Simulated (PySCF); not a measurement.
Run report: C3H8BFS, NMR shielding calculation

C3H8BFS, computed with GIAO PBE0/pcSseg-1 NMR shielding, non-relativistic, gas phase (PySCF 2.14.0).

The geometry comes from this level: GFN2-xTB. It belongs to a series of runs on one base structure; here: H on B replaced by C2H5. Figures and captions count atoms from 1; the log counts them from 0 in places.

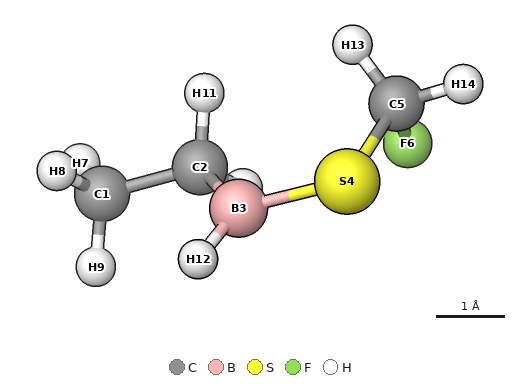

Fig. 1: The structure as given in the input (ball-and-stick view, seen at a tilt; atoms are numbered from 1 in the order of the input).

## Results in brief

- outcome: converged
- total energy: −641.570662 hartree
- HOMO: −8.06 eV
- LUMO: −0.97 eV
- dipole moment: 1.62 D
- isotropic shielding, C: 98.9 to 172.8 ppm
- isotropic shielding, B: 26.8 ppm
- isotropic shielding, S: 344.7 ppm
- isotropic shielding, F: 388.1 ppm
- isotropic shielding, H: 24.4 to 30.5 ppm
- hardware: 1 CPU thread, shared host
- wall time: 55 s
- peak memory: 0.71 GiB

## Input
```
{"job": {"kind": "nmr", "xc": "PBE0", "basis": "pcSseg-1"}, "charge": 0, "multiplicity": 1}
C     -2.207221    -0.391554    -0.024464
C     -0.705055    -0.145792     0.135631
B      0.160729    -0.488083    -1.137045
S      1.926198    -0.392842    -1.161614
C      2.395676     0.186254     0.512710
F      1.913524     1.430970     0.774010
H     -2.740593    -0.128537     0.887099
H     -2.402574    -1.438404    -0.244836
H     -2.606368     0.206267    -0.839933
H     -0.555968     0.905541     0.404701
H     -0.355261    -0.712804     1.006634
H     -0.308532    -0.827995    -2.151849
H      1.998984    -0.492472     1.271496
H      3.485783     0.234219     0.545294
```

The first line tells a small driver script what to run in PySCF; the rest is the geometry in Å.

Launch command:
```bash
OMP_NUM_THREADS=1 python <driver script> task.json out
```

## Output
```
coarse grid: 12016 points
cycle   1  E = -641.4670811755  dE =  4.705e-01  |g| = 5.386e-01  |ddm| = 3.155e+00
cycle   2  E = -641.4258516804  dE =  4.123e-02  |g| = 7.390e-01  |ddm| = 8.991e-01
cycle   3  E = -641.5274724113  dE = -1.016e-01  |g| = 6.108e-02  |ddm| = 5.018e-01
cycle   4  E = -641.5281310697  dE = -6.587e-04  |g| = 2.814e-02  |ddm| = 7.182e-02
cycle   5  E = -641.5283026781  dE = -1.716e-04  |g| = 4.212e-03  |ddm| = 2.403e-02
cycle   6  E = -641.5283066575  dE = -3.979e-06  |g| = 1.428e-03  |ddm| = 5.161e-03
final grid: 111160 points
cycle   7  E = -641.5706377752  dE = -3.201e-05  |g| = 9.890e-03  |ddm| = 2.581e-02
cycle   8  E = -641.5706220859  dE =  1.569e-05  |g| = 1.274e-02  |ddm| = 1.872e-02
cycle   9  E = -641.5706615424  dE = -3.946e-05  |g| = 5.307e-04  |ddm| = 1.111e-02
cycle  10  E = -641.5706615977  dE = -5.528e-08  |g| = 2.090e-04  |ddm| = 6.056e-04
cycle  11  E = -641.5706616063  dE = -8.619e-09  |g| = 3.882e-05  |ddm| = 1.567e-04
cycle  12  E = -641.5706616067  dE = -3.411e-10  |g| = 1.634e-05  |ddm| = 5.742e-05
```

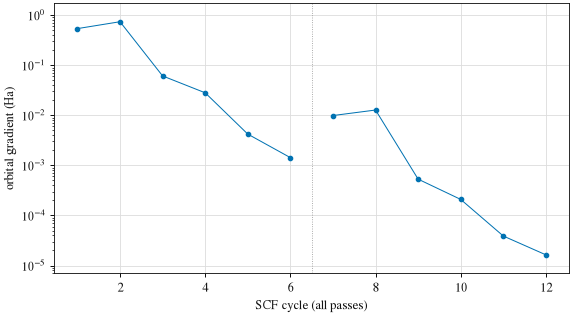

Fig. 2: Convergence of the self-consistent field: orbital gradient against the SCF cycle. The dotted line marks the change from a coarse to the final integration grid. The first 6 cycles use a coarse grid, the final grid takes over at cycle 7, and the field converges after 12 cycles in all.

```
converged SCF energy = -641.5706616067

GIAO shielding tensors (ppm)
atom      isotropic    diamagn.    paramagn.     s11        s22        s33       span
  0 C      172.822     244.344     -71.522    160.228    171.951    186.288     26.060
  1 C      167.450     253.048     -85.598    147.520    171.321    183.510     35.990
  2 B       26.844     193.905    -167.060    -39.302      4.284    115.552    154.854
  3 S      344.734    1057.820    -713.086    137.799    370.826    525.576    387.777
  4 C       98.859     244.186    -145.327     53.113     89.325    154.139    101.026
  5 F      388.076     477.246     -89.170    326.236    370.499    467.491    141.255
  6 H       30.504      28.546       1.957     25.357     28.794     37.361     12.004
  7 H       30.463      28.750       1.713     26.488     28.275     36.627     10.139
  8 H       30.345      28.890       1.455     26.325     28.214     36.496     10.171
  9 H       29.900      33.030      -3.130     23.065     31.185     35.449     12.384
 10 H       30.178      33.333      -3.155     24.376     31.546     34.612     10.236
 11 H       24.402      29.655      -5.252     20.341     25.425     27.441      7.101
 12 H       25.744      30.321      -4.577     22.384     25.549     29.300      6.916
 13 H       25.933      27.658      -1.726     20.707     26.184     30.908     10.201
```

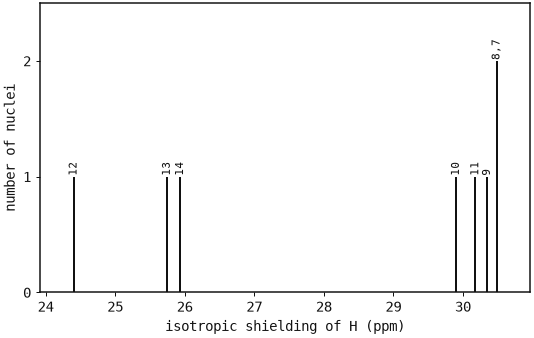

Fig. 3: Isotropic shieldings of the hydrogen nuclei in this fixed geometry, labelled by atom number; shielding grows to the right, so chemical shift grows to the left. The least shielded is H12 (24.4 ppm), the most shielded H7 (30.5 ppm).

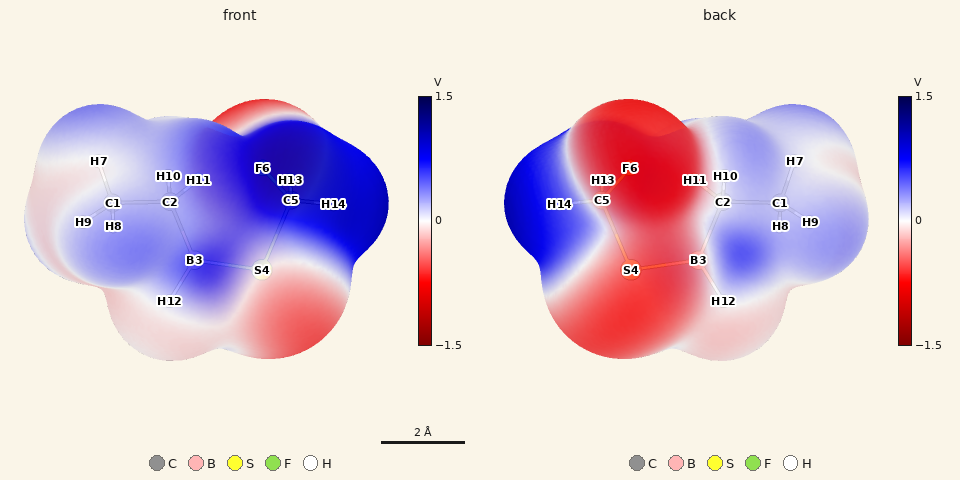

Fig. 4: The electrostatic potential painted on the density surface at 0.001 e/bohr³, seen at a tilt and from behind; red is negative and blue positive. Its dipole moment is 1.62 D.

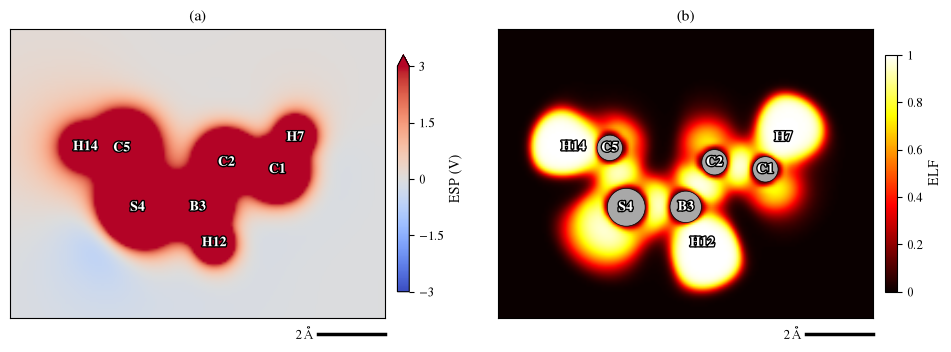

Fig. 5: (a) electrostatic potential; (b) electron localisation function on the plane of atoms C2, B3 and S4. Grey discs, where drawn, cover atomic cores. C–C (1.53 Å): the ELF peaks at about 0.95 between the atoms, which marks a covalent bond. C–B (1.58 Å): the ELF peaks at about 1 between the atoms (a shared electron pair). C–S (1.83 Å): the ELF peaks at about 0.95 between the atoms, which marks a shared electron pair. C–H (1.09 Å): the ELF climbs to about 1 towards the hydrogen, as it does in any bond to H; a covalent bond by its length.

Hardware used: one thread of Intel Xeon at 2.5 GHz. The machine was shared with other jobs.
